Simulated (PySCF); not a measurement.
SiPH8O (charge +1): geometry relaxation

- system: SiPH8O, charge +1, SMILES O[SiH3].[PH4+]
- method: PBE0-D3(BJ)/def2-SVPD geometry optimisation, gas phase (PySCF 2.14.0)

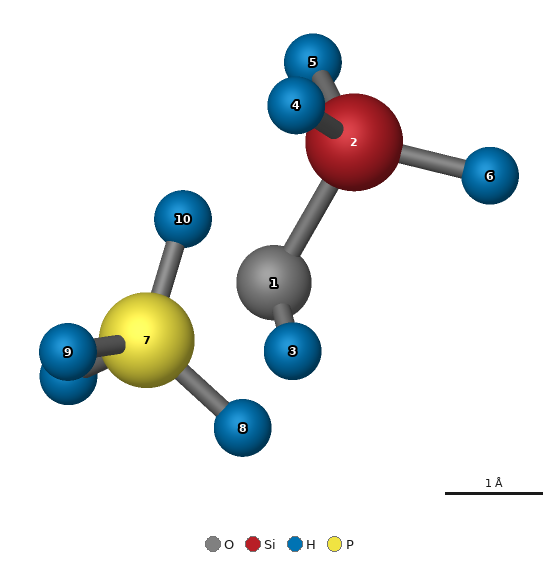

The structure as given in the input (ball-and-stick view, seen at a tilt; atoms are numbered from 1 in the order of the input).

## Input file
```
{"job": {"xc": "PBE0", "basis": "def2-SVPD", "d3": "d3bj", "grid": 2, "kind": "geom", "shake": 0.01}, "charge": 1, "multiplicity": 1, "parts": [{"atoms": "0-5", "charge": 0, "multiplicity": 1}, {"atoms": "6-10", "charge": 1, "multiplicity": 1}]}
O     -0.136931    -0.036147     1.576424
Si     0.047330     0.981006     0.184786
H     -0.525870    -0.883365     1.351253
H      1.048324     0.268357    -0.636928
H      0.572262     2.166492     0.843559
H     -1.290068     1.129666    -0.366083
P      0.223151     0.253717     3.776992
H     -1.086568    -0.084937     3.732798
H      1.078795    -0.734894     3.467363
H      0.501451     1.468239     3.250519
H      0.438283     0.434034     5.142330
```

The first line tells a small driver script what to run in PySCF; the rest is the geometry in Å.

Machine: 1 CPU thread, shared host.

Launched with:
```bash
OMP_NUM_THREADS=1 python <driver script> task.json out
```

## Output
```
step   0  E = -710.02528036  max force = 0.023899
step   1  E = -710.03485577  max force = 0.004498
step   2  E = -710.03547422  max force = 0.002733
step   3  E = -710.03562734  max force = 0.001100
step   4  E = -710.03567281  max force = 0.000726
step   5  E = -710.03571030  max force = 0.001073
step   6  E = -710.03574043  max force = 0.000900
step   7  E = -710.03574839  max force = 0.000332
optimisation converged
```

## Trajectory as extended XYZ (Å, eV, eV/Å), 8 frames, from step=0 to step=7
```
11
Properties=species:S:1:pos:R:3:forces:R:3 step=0 energy=-19320.77199
O    -0.1369   -0.0362    1.5764   -0.1941  -0.1791  -0.2763
Si    0.0473    0.9810    0.1848    0.4319  -0.5050   0.2534
H    -0.5259   -0.8834    1.3513   -0.1119  -0.3530   0.0009
H     1.0483    0.2684   -0.6369   -0.0239   0.1253  -0.2943
H     0.5723    2.1665    0.8436    0.2151   0.6490   0.0911
H    -1.2901    1.1297   -0.3661   -0.4324   0.1395  -0.4065
P     0.2231    0.2537    3.7770   -0.1178   0.3211   1.0624
H    -1.0866   -0.0849    3.7328   -1.2289  -0.3366  -0.0570
H     1.0788   -0.7349    3.4674    1.0158  -1.1334  -0.4061
H     0.5014    1.4682    3.2505    0.3195   1.1604  -0.5502
H     0.4383    0.4340    5.1423    0.1267   0.1117   0.5826
11
Properties=species:S:1:pos:R:3:forces:R:3 step=1 energy=-19321.03255
O    -0.1619   -0.1148    1.5541   -0.0122  -0.0900  -0.0315
Si    0.0783    0.9515    0.2222   -0.0920   0.0653  -0.2313
H    -0.5310   -0.9760    1.3312   -0.0106  -0.0340  -0.0546
H     1.0523    0.3514   -0.7213    0.0764  -0.0095   0.0549
H     0.5942    2.1755    0.8906    0.0264  -0.0063   0.0362
H    -1.2314    1.1777   -0.4373   -0.0259   0.0375   0.0353
P     0.2533    0.2923    3.9312    0.0183   0.0629   0.2198
H    -1.1019   -0.0725    3.8491    0.1086   0.0232  -0.0204
H     1.1381   -0.7372    3.5703   -0.0620   0.0543  -0.0080
H     0.5367    1.5152    3.2935   -0.0343  -0.1249  -0.0042
H     0.4912    0.5202    5.3068    0.0074   0.0215   0.0037
11
Properties=species:S:1:pos:R:3:forces:R:3 step=2 energy=-19321.04938
O    -0.1805   -0.1473    1.4901    0.0209   0.0327   0.0964
Si    0.0690    0.9533    0.1852   -0.0665  -0.1182   0.0176
H    -0.5456   -1.0049    1.2474    0.0044   0.0024  -0.0412
H     1.0627    0.3629   -0.7443    0.0361   0.0381  -0.0119
H     0.5876    2.1549    0.8946    0.0086   0.0026  -0.0001
H    -1.2395    1.2008   -0.4690    0.0034   0.0498  -0.0145
P     0.2628    0.3015    3.9821    0.0216   0.0242   0.1405
H    -1.0869   -0.0656    3.8883    0.0015  -0.0124  -0.0593
H     1.1377   -0.7288    3.6100   -0.0226  -0.0074  -0.0580
H     0.5379    1.5050    3.3140   -0.0163  -0.0328  -0.0719
H     0.5050    0.5438    5.3530    0.0090   0.0210   0.0024
11
Properties=species:S:1:pos:R:3:forces:R:3 step=3 energy=-19321.05354
O    -0.1837   -0.1540    1.4929   -0.0056   0.0234  -0.0089
Si    0.0651    0.9494    0.1893   -0.0096  -0.0565   0.0356
H    -0.5446   -1.0105    1.2399    0.0036  -0.0076  -0.0126
H     1.0692    0.3739   -0.7405   -0.0010   0.0173   0.0020
H     0.5853    2.1464    0.9059    0.0035   0.0100   0.0073
H    -1.2381    1.2151   -0.4703    0.0098   0.0097   0.0028
P     0.2644    0.3028    3.9905    0.0146   0.0140   0.0486
H    -1.0830   -0.0678    3.8863   -0.0191  -0.0114  -0.0102
H     1.1308   -0.7303    3.6078    0.0012  -0.0165  -0.0126
H     0.5324    1.4905    3.2934    0.0004   0.0091  -0.0333
H     0.5121    0.5601    5.3582    0.0021   0.0085  -0.0187
11
Properties=species:S:1:pos:R:3:forces:R:3 step=4 energy=-19321.05478
O    -0.1898   -0.1645    1.4928   -0.0073   0.0157  -0.0373
Si    0.0642    0.9471    0.1988    0.0065  -0.0123   0.0223
H    -0.5461   -1.0198    1.2289    0.0031  -0.0098   0.0066
H     1.0737    0.3839   -0.7324   -0.0028   0.0032   0.0029
H     0.5834    2.1405    0.9238   -0.0019  -0.0007   0.0143
H    -1.2343    1.2238   -0.4652    0.0024  -0.0001   0.0044
P     0.2655    0.3053    3.9902   -0.0047  -0.0050  -0.0203
H    -1.0820   -0.0684    3.8868   -0.0042  -0.0010   0.0111
H     1.1271   -0.7327    3.6075    0.0028  -0.0054   0.0095
H     0.5296    1.4831    3.2735    0.0028   0.0069  -0.0067
H     0.5182    0.5759    5.3537    0.0033   0.0085  -0.0069
11
Properties=species:S:1:pos:R:3:forces:R:3 step=5 energy=-19321.05580
O    -0.1974   -0.1782    1.4902   -0.0076  -0.0053  -0.0359
Si    0.0640    0.9457    0.2109    0.0121   0.0214  -0.0001
H    -0.5471   -1.0331    1.2158    0.0029  -0.0066   0.0177
H     1.0800    0.3973   -0.7217   -0.0028  -0.0039   0.0040
H     0.5798    2.1311    0.9532   -0.0039  -0.0054   0.0140
H    -1.2293    1.2349   -0.4573   -0.0010  -0.0040   0.0039
P     0.2659    0.3078    3.9850   -0.0116  -0.0106  -0.0552
H    -1.0821   -0.0683    3.8906    0.0049   0.0054   0.0195
H     1.1230   -0.7371    3.6097    0.0019   0.0027   0.0196
H     0.5264    1.4739    3.2468    0.0028   0.0012   0.0108
H     0.5262    0.5980    5.3426    0.0023   0.0053   0.0017
11
Properties=species:S:1:pos:R:3:forces:R:3 step=6 energy=-19321.05662
O    -0.2055   -0.1956    1.4852   -0.0026  -0.0147  -0.0178
Si    0.0641    0.9454    0.2252    0.0076   0.0294  -0.0164
H    -0.5471   -1.0509    1.2022    0.0017  -0.0010   0.0161
H     1.0878    0.4144   -0.7089   -0.0005  -0.0052   0.0038
H     0.5744    2.1184    0.9920   -0.0037  -0.0056   0.0080
H    -1.2237    1.2483   -0.4474   -0.0023  -0.0039   0.0032
P     0.2656    0.3105    3.9752   -0.0098  -0.0109  -0.0463
H    -1.0833   -0.0666    3.8967    0.0073   0.0070   0.0142
H     1.1188   -0.7428    3.6142    0.0002   0.0056   0.0161
H     0.5234    1.4638    3.2153    0.0020  -0.0018   0.0138
H     0.5349    0.6242    5.3256    0.0000   0.0010   0.0051
11
Properties=species:S:1:pos:R:3:forces:R:3 step=7 energy=-19321.05684
O    -0.2063   -0.2009    1.4828    0.0007  -0.0092  -0.0030
Si    0.0642    0.9463    0.2288    0.0021   0.0142  -0.0104
H    -0.5455   -1.0571    1.1999    0.0006   0.0005   0.0062
H     1.0904    0.4207   -0.7054    0.0008  -0.0015   0.0019
H     0.5715    2.1142    1.0055   -0.0020  -0.0015   0.0017
H    -1.2226    1.2522   -0.4441   -0.0016  -0.0019   0.0017
P     0.2650    0.3108    3.9701   -0.0029  -0.0029  -0.0171
H    -1.0845   -0.0650    3.8990    0.0029   0.0033   0.0038
H     1.1176   -0.7455    3.6172   -0.0008   0.0019   0.0061
H     0.5236    1.4609    3.2060    0.0011  -0.0022   0.0061
H     0.5364    0.6317    5.3187   -0.0010  -0.0006   0.0030
```

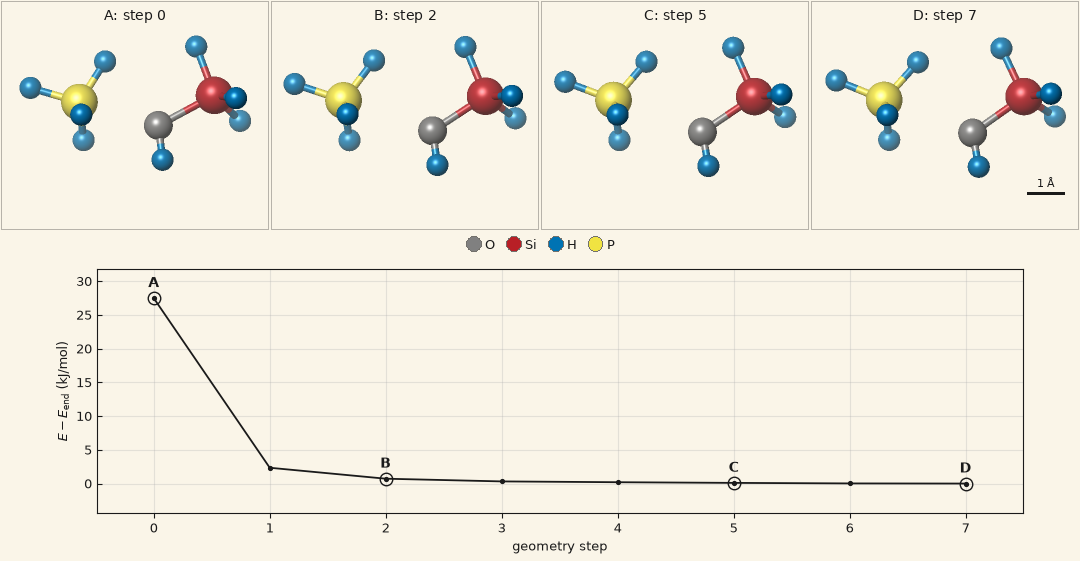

Frames of the relaxation (ball-and-stick view, seen at a tilt) above the curves, on which the letters mark them (steps are counted from 0).

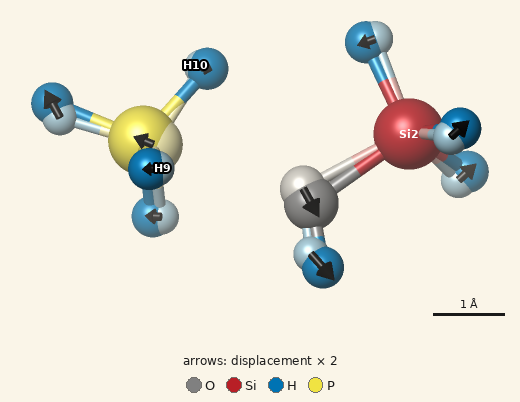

Start (faint) and end (solid) with the displacements as black arrows, magnified 2 times (ball-and-stick view, seen at a tilt). The two geometries are laid on each other by the best rigid fit. H3 moves most after the best rigid fit: 0.27 Å. Largest moves by element: H 0.27 Å, O 0.24 Å, P 0.16 Å, Si 0.04 Å. Distances before and after: P7–H9 1.344 → 1.403 Å, P7–H10 1.353 → 1.405 Å, Si2–H5 1.454 → 1.492 Å, Si2–H6 1.454 → 1.484 Å. Among the angles that change: O1–Si2–H4 103.6° → 109.3°, H8–P7–H11 102.3° → 107.1°, H4–Si2–H6 117.5° → 112.8°. The energy falls by 27.5 kJ/mol in 7 geometry steps. The largest force component goes from 1.2 to 0.017 eV/Å. (Atoms are counted from 1 in the order of the input.)

## Results in brief

```tsv
quantity	value
outcome	converged
total energy	−710.035748 hartree
point group	C1
wall time	36 s
peak memory	0.57 GiB
```

Hardware used: one thread of Intel Xeon 6975P-C. The machine was shared with other jobs.
